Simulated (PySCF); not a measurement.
Input file:

```
{"job": {"kind": "nmr", "xc": "PBE0", "basis": "pcSseg-1"}, "charge": 0, "multiplicity": 1}
C     -1.345318    -0.099042     0.052847
C      0.114397     0.038211    -0.006435
C      1.314999    -0.573894    -0.055753
F      1.895914    -1.762774    -0.078304
C      1.314809     0.850845    -0.055495
O      1.873995     1.900827    -0.077069
H     -1.785099     0.343280    -0.840987
H     -1.642148    -1.143496     0.124681
H     -1.727989     0.452037     0.911336
```

Launched as:

```sh
OMP_NUM_THREADS=1 python probes_run.py task.json out
```

Geometry: GFN2-xTB.

These are results of PBE0/pcSseg-1, SCF density, gas phase, non-relativistic in PySCF 2.14.0, not measurements.

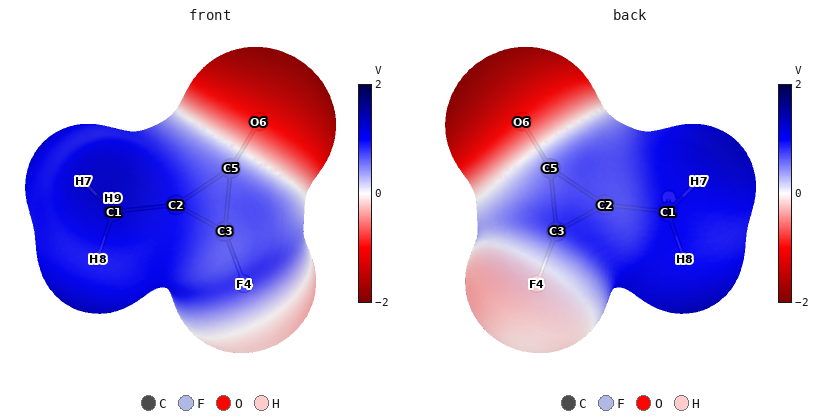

C$_{4}$H$_{3}$FO. The electrostatic potential painted on the density surface at 0.002 e/bohr³, seen from the front and from behind; the colour scale runs from red (negative) to blue (positive).

Q: Where is the surface potential most negative and most positive?

A: The most negative region (about −1.8 V) lies over O6, the most positive (about +1.3 V) over H7, H8 and H9. O6 is a likely acceptor of a hydrogen bond.

Q: How polar is the molecule by this calculation?

A: Its dipole moment is 4.18 D.

Timing: the PBE0/pcSseg-1 NMR shielding run behind this (9 atoms in its input) took 17 s of wall time on one thread of Arm Neoverse N1, with a peak memory of 0.52 GiB. The host was shared with other jobs, which can slow a run.
